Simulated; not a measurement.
# Electron–phonon scattering in Re-Os-Os-Re stack of (111) layers, part 2 of 5

Each step names its level of theory.

So far: The structure; Rough relaxation.

## 3. Relaxation

Level of this step: DFT PBEsol, scalar-relativistic, plane waves, PAW; PAW set soft_1.

Lattice constant and positions set the bands and the force constants, so the cell is relaxed first.

Input file input.yaml:

```yaml
crystal:
  lattice:
    - [2.6981676514, 0.0, 0.0]
    - [-1.3490838257, 2.3366817298, 0.0]
    - [0.0, 0.0, 37.0736010072]
  atoms:
    - { symbol: Re, position: [0.0, 0.0, 0.1500102669] }
    - { symbol: Os, position: [0.3333333333, 0.6666666667, 0.2061948948] }
    - { symbol: Os, position: [0.6666666667, 0.3333333333, 0.2695290575] }
    - { symbol: Re, position: [0.0, 0.0, 0.3257136855] }
  periodic: [true, true, false]
kpoints:
  mp_grid: { grid: [12, 12, 1] }
hamiltonian:
  xc: pbesol
  pseudopotentials: { kind: paw, paw: { folder: soft_1 }, xc_functional: pbe }
scf:
  occupations: { method: gaussian, width: 0.1 }
output:
  forces: true
  stress: true
  eigenvalues: true
relax:
  adjacent_minimum: "off"
  f_tol: 0.005
  max_steps: 80
  cell: { stress_2d_tol: 0.02 }
```

Started as:

```
> dft run input.yaml --threads 4 --pin off --max-ram 12288MiB --backend cpu --events-out ev --progress --plain --runs-dir out
```

Numbers of over 12 decimals in the logs are rounded to 6 here.

What it wrote:

```text
[the first part of the log is left out]
  E_aug_tail   = 0.001023  (compensation charges beyond the density's cutoff)
  E_ewald      = 170302.815647
  E_core_change = 0.962649  (= ΣΔE_core)
  E_smearing   = -0.017838  (= −TS)
  E_closure    = -0.000000  (closes the sum)
  Σ components = -43978.795363   (vs F -43978.795363, Δ=0.00e0)
--- Forces (eV/Å), atoms counted from 1 ---
  atom   1  Re    -0.00000000     0.00000000     0.00145542
  atom   2  Os    -0.00000000     0.00000000    -0.00185565
[...]
P = ½ c Tr σ = -0.0017 N/m
--- Band table (eV; the first three rows and the last of 19) ---
[...]
--- Relaxed structure (4 steps of the walk, 3 accepted, 1 SCFs on fresh bases) ---
[...]
cell:  # Å, volume = 233.4144 Å³
    - [2.696287, 0.0, 0]
    - [-1.348143, 2.335053, 0]
    - [0, 0, 37.0736010072]
  atoms:
    - { symbol: Re, position: [-3.6938134871747334e-19, 0, 0.149801] }
    - { symbol: Os, position: [0.333333, 0.666667, 0.206041] }
    - { symbol: Os, position: [0.666667, 0.333333, 0.269683] }
    - { symbol: Re, position: [3.6938134871747305e-19, 0, 0.325923] }
```

The job ended after 19 s (4 threads of Arm Neoverse V2, shared host; peak memory 0.67 GiB; 74 s of CPU time).

The steps of the relaxation:

```
step  energy less that of the first step (eV)  largest force component (eV/Å)  volume (Å³)
   1                                   0.0000                          0.0467       233.74
   2                                   0.0022                          0.1280       232.90
   3                                  -0.0008                          0.0052       233.41
   4                                  -0.0008                          0.0019       233.41
   5                                  -0.0007                          0.0019       233.41
```

The log counts 1 steps on a newly chosen plane-wave basis, not all of them marked here; energy and pressure can jump at such steps. Relaxation step 2 was tried and not accepted.

```
cell as run  before  after  change
      a (Å)   2.698  2.696  -0.1 %
      b (Å)   2.698  2.696  -0.1 %
```

The relaxed structure:

```cif
data_structure
_symmetry_space_group_name_H-M 'P 1'
_symmetry_Int_Tables_number 1
_cell_length_a 2.6963
_cell_length_b 2.6963
_cell_length_c 37.0736
_cell_angle_alpha 90.000
_cell_angle_beta 90.000
_cell_angle_gamma 120.000
_cell_volume 233.41
loop_
_atom_site_label
_atom_site_type_symbol
_atom_site_fract_x
_atom_site_fract_y
_atom_site_fract_z
_atom_site_occupancy
Re1 Re 0.00000 0.00000 0.14980 1
Os2 Os 0.33333 0.66667 0.20604 1
Os3 Os 0.66667 0.33333 0.26968 1
Re4 Re 0.00000 0.00000 0.32592 1
```

## 4. Relaxing tightly for phonons

Phonons are second derivatives about the minimum, so the remaining forces must be small: the thresholds are tightened.

input.yaml, the sections that differ from step 3:

```yaml
crystal:
  lattice:
    - [2.6962868999, 0.0, 0.0]
    - [-1.34814345, 2.3350529512, 0.0]
    - [0.0, 0.0, 37.0736010072]
  atoms:
    - { symbol: Re, position: [0.0, 0.0, 0.1498005663] }
    - { symbol: Os, position: [0.3333333333, 0.6666666667, 0.2060408702] }
    - { symbol: Os, position: [0.6666666667, 0.3333333333, 0.2696830821] }
    - { symbol: Re, position: [0.0, 0.0, 0.325923386] }
  periodic: [true, true, false]
scf:
  occupations: { method: methfessel_paxton, width: 0.2 }
relax:
  adjacent_minimum: "off"
  f_tol: 0.001
  max_steps: 60
  cell: { stress_2d_tol: 0.002 }
# kpoints, hamiltonian, output: as in step 3
```

What it wrote:

```text
[the first part of the log is left out]
  E_aug_tail   = 0.001023  (compensation charges beyond the density's cutoff)
  E_ewald      = 170270.569435
  E_core_change = 0.962649  (= ΣΔE_core)
  E_smearing   = -0.000927  (= −TS)
  E_closure    = -0.000000  (closes the sum)
  Σ components = -43978.787904   (vs F -43978.787904, Δ=0.00e0)
--- Forces (eV/Å), atoms counted from 1 ---
  atom   1  Re    -0.00000000     0.00000000    -0.00000786
  atom   2  Os     0.00000000    -0.00000000     0.00001341
[...]
0.000000       0.000000       0.000000
  P = ½ c Tr σ = 0.0007 N/m
--- Band table (eV; the first three rows and the last of 19) ---
[...]
--- Relaxed structure (5 steps of the walk, 4 accepted, 1 SCFs on fresh bases) ---
[...]
cell:  # Å, volume = 233.4530 Å³
    - [2.696510, 2.886990677017557e-11, 0]
    - [-1.348255, 2.335246, 0]
    - [0, 0, 37.0736010072]
  atoms:
    - { symbol: Re, position: [0, 0, 0.149807] }
    - { symbol: Os, position: [0.333333, 0.666667, 0.206013] }
    - { symbol: Os, position: [0.666667, 0.333333, 0.269711] }
    - { symbol: Re, position: [0, 0, 0.325917] }
```

Elapsed: 22 s, on 4 threads; peak memory 0.67 GiB; 83 s of CPU time.

Little changed from the start: no atom moved by 0.005 Å and no cell edge by 0.1 %.

## 5. Lattice stability: q 2×2×1, k 8×8×1

Before any scattering is computed, the phonons show whether the structure is a minimum.

Input file input.yaml:

```yaml
crystal:
  lattice:
    - [2.6965097024, 0.0, 0.0]
    - [-1.3482548512, 2.3352459038, 0.0]
    - [0.0, 0.0, 37.0736010072]
  atoms:
    - { symbol: Re, position: [0.0, 0.0, 0.1498066046] }
    - { symbol: Os, position: [0.3333333333, 0.6666666667, 0.2060127386] }
    - { symbol: Os, position: [0.6666666667, 0.3333333333, 0.2697112137] }
    - { symbol: Re, position: [0.0, 0.0, 0.3259173477] }
  periodic: [true, true, false]
kpoints:
  mp_grid: { grid: [8, 8, 1] }
hamiltonian:
  xc: pbesol
  pseudopotentials: { kind: paw, paw: { folder: soft_1 }, xc_functional: pbe }
scf:
  occupations: { method: methfessel_paxton, width: 0.2 }
output:
  eigenvalues: true
phonons:
  method: dfpt
  qmesh: [2, 2, 1]
  temperatures: { t_max: 1000, t_step: 50 }
  qpath:
    path:
      - [0.0, 0.0, 0.0]
      - [0.5, 0.0, 0.0]
      - [0.33333333, 0.33333333, 0.0]
      - [0.0, 0.0, 0.0]
    npoints: 10
```

What it wrote:

```text
Warning: crystal.symmetry: narrowed to the stabiliser of the run's FFT grids — unitary ops 12 → 6. A phonons.method: dfpt run fills in the rows of the dynamical matrix that it does not solve by its symmetry operations, which is exact only for operations that map its FFT grids onto themselves: filled in by any other, the frequencies could depend on the order in which like atoms are typed, or, by more than the grids' own error, on where the crystal sits among the grids' points. Excluded: 6 operations. The run can therefore solve more perturbations, solve them on more k-points, or both, and cost more. [rest of the remark cut]
[...]
Crystal: 4 atoms, lattice volume = 233.453 Å³
Basis set: ecut = 420 eV, 4617 PW (Γ), exchange–correlation on 40×40×500 points (8 copies of the dense FFT grid, shifted against one another)
Bands: 38, of which v1, the nominal top of the filled ones, is band 31 counted from 1 (30 counted from 0)
Symmetry: 12 space group operations
k-points: 10 of 64 (irreducible under 6 space group operations, time reversal used)
[...]
SCF iter   1: F=—  HF=-43980.347747 eV  |F-HF|=—  |Δ(HF+E_count)|=         —  Δρ=3.48e-2  dr2=5.94e0  ethr=3.10e-3  ⟨swp⟩=15.0  Hψ=2969  notcnv=0
[...]
SCF iter  12: F=-43978.806177 eV  HF=-43978.806177 eV  |F-HF|=1.38e-10  |Δ(HF+E_count)|=   2.43e-9  S|Δr|=    0.00e0  Δρ=5.58e-8  dr2=5.92e-12  ethr=1.00e-12  ⟨swp⟩=20.6  Hψ=3998  notcnv=0
SCF 1 converged in 12 iterations: F = -43978.806177 eV  dr2 = 5.92e-12
[...]
phonons: the bands overlap, so this run is a metal and interpolates without the dipole-dipole term. If the crystal is really an insulator or semiconductor, its LO-TO splitting is missing
NSCF: frozen V_eff on 10 k-points
WARN: eigensolver did not converge (k=5): 1 band(s) unlocked after 2 eigensolves, warm-restarted (20 sweeps on the last) at ethr=2.28e-12 eV (storage-precision floor; scheduled 1.00e-12 eV) (lowest unlocked band 37, counted from 0; max residual 5.62e-5 eV among the unlocked bands, 5.62e-5 eV over every band; other slots of this pass that fall short are told together in one closing line; warning suppressed until the next SCF loop or pass starts)
WARN: eigensolver did not converge in 2 slots of this pass, the one above among them; of largest residual over every band (k=5): 1 band(s) unlocked (lowest unlocked band 37, counted from 0; max residual 5.62e-5 eV among the unlocked bands, 5.62e-5 eV over every band); of lowest unlocked band (k=5): band 37
[...]
DFPT response loops at q = (0, 0, 0) (fractional): preconditioner auto → none (partly filled bands, converged f_vac=0.711); β = 0.50; Broyden in place of MSR1
[...]
SCF converged after 12 iterations
Stability not checked: this state was not tested for a lower state beside it, because cold or Methfessel-Paxton smearing, or corrected tetrahedra, fill the levels in a way that the test cannot read (fill_not_monotonic; see scf.lower_state_search)
Free energy (F): -43978.806177 eV
[...]
Internal energy: -43978.806104 eV  (E = F + TS)
E sigma→0 (E₀):  -43978.806159 eV
Entropy (-TS):   -0.000073 eV (-0.018 meV/atom)
Fermi energy:    -5.318566 eV
[...]
--- Band table (eV; the first three rows and the last of 10) ---
  k-point 0: bands = [... 27 lower, -7.2160, -7.2160, -6.9866, -6.9866, -5.9026, -4.9710, -4.9142, -4.9142, ... 3 higher]
  k-point 1: bands = [... 27 lower, -7.4172, -6.9582, -6.9307, -6.5241, -6.3541, -5.9901, -5.2956, -5.0919, ... 3 higher]
  k-point 2: bands = [... 27 lower, -7.0991, -7.0781, -6.6051, -6.1756, -5.8291, -5.4085, -4.9633, -4.0694, ... 3 higher]
  k-point 9: bands = [... 27 lower, -6.7056, -6.6239, -6.4652, -4.7541, -4.7199, -3.4959, -3.0990, -3.0239, ... 3 higher]
--- Phonons (Γ-DFPT): 8 representative perturbations + reference (Σ response iterations 38) ---
  ASR residual: 3.598e-4 → 0.000e0 eV/Å²; symmetrization residual: 5.031e-5 eV/Å²
  The last average, over the group as it would stand without the narrowing to the FFT grids, took up to 2.751e-5 eV/Å² of the zone centre's force constants
  ASR residual per site (eV/Å²): 3.05e-4 3.34e-4 3.27e-4 3.60e-4
  Γ frequencies (cm⁻¹): 0.00 0.00 0.00 44.57 44.57 103.78 120.52 120.52 126.06 126.06 197.65 216.50
--- Phonons (arbitrary-q DFPT): 2 irreducible q on the 2×2×1 mesh ---
  q = [0.0000, 0.0000, 0.0000] (star 1, of the zone-centre solve; hermiticity 5.74e-6, symmetrization 1.01e-12, taken by the last average 1.57e-6): -0.00 0.00 0.00 44.57 44.57 103.78 120.52 120.52 126.06 126.06 197.65 216.50
  q = [0.0000, -0.5000, 0.0000] (star 3, 12 solved perturbations on 21 of 64 k-point pairs; hermiticity 3.81e-6, symmetrization 4.37e-10, taken by the last average 8.87e-7): 110.92 115.96 118.40 120.64 131.77 137.98 160.52 166.17 173.75 183.05 214.75 216.59
  sum rule: each row above includes the acoustic sum rule's correction from the zone centre's row sums; it moved no ω² by more than (0.72 cm⁻¹)²
  mesh force constants: q→R imaginary residual 1.40e-17; ASR residual 3.598e-4 → 0.000e0 eV/Å²; symmetrization residual 7.105e-15 eV/Å²
  interpolated dispersion: 31 rows × 12 modes
  density of states and harmonic sums: on the 26×26×1 q-mesh, interpolated from the force constants of a 2×2×1 supercell (no non-analytic term)
  largest difference from the sums on the solved wave vectors: F 1.32e-1 eV, S 1.96e-4 and C_V 6.42e-5 eV/K
  zero-point energy: 0.106673 eV/cell   skipped modes (ω ≤ 0): 3   left out of the sums: 3.70e-4 of the cell's modes: C_V's classical limit lies that fraction below 3 k_B per atom; for a crystal, a wire or a layer, F and S can be off by more, and a phonons.interpolated_qmesh denser along its periods is the remedy for the sampling
```

Elapsed: 2.2 min, on 4 threads; peak memory 1.1 GiB.

The column dr2 measures how far the density is from self-consistency, as an energy; F and HF (Harris–Foulkes) agree once it is small.

This step gave:

- zero point energy: 0.1067 eV/cell
- share of modes beyond 3i cm⁻¹ on the dense interpolated mesh: 0
- highest frequency: 216.6 cm⁻¹

Solved on the 2×2×1 mesh alone; all other wavevectors are interpolated. Phonon branches along the path, in cm⁻¹:

```
point  branch 1  branch 2  branch 3  branch 4  branch 9  branch 10  branch 11  branch 12
    Γ         0         0         0        45       126        126        198        216
    M       111       116       118       121       174        183        215        217
    K       123       127       139       139       183        183        186        186
    Γ         0         0         0        45       126        126        198        216
```

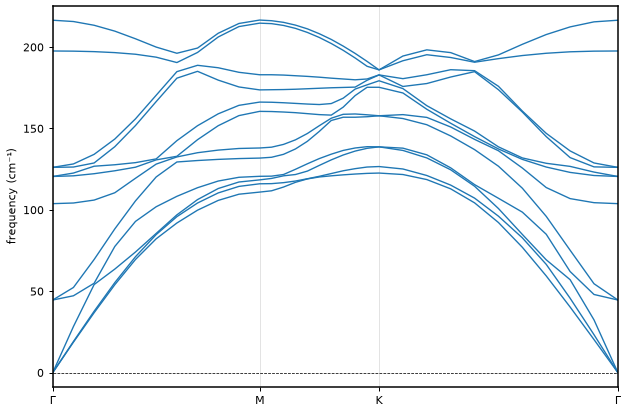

Phonon branches along the path.

Among the solved wavevectors the lowest mode, translations apart, is 44.6 cm⁻¹, so these are real on this k mesh.

[end of part 2 of 5]

[Logs are printed without paths, hosts, clocks, repeated set-up lines and the standing remarks that a program may print on its own settings, such as how far it seeks lower states.]

[Hosts, paths, dates, database ids (printed as entryN), source tags and the programs' standing remarks are cut or masked in the printed files.]
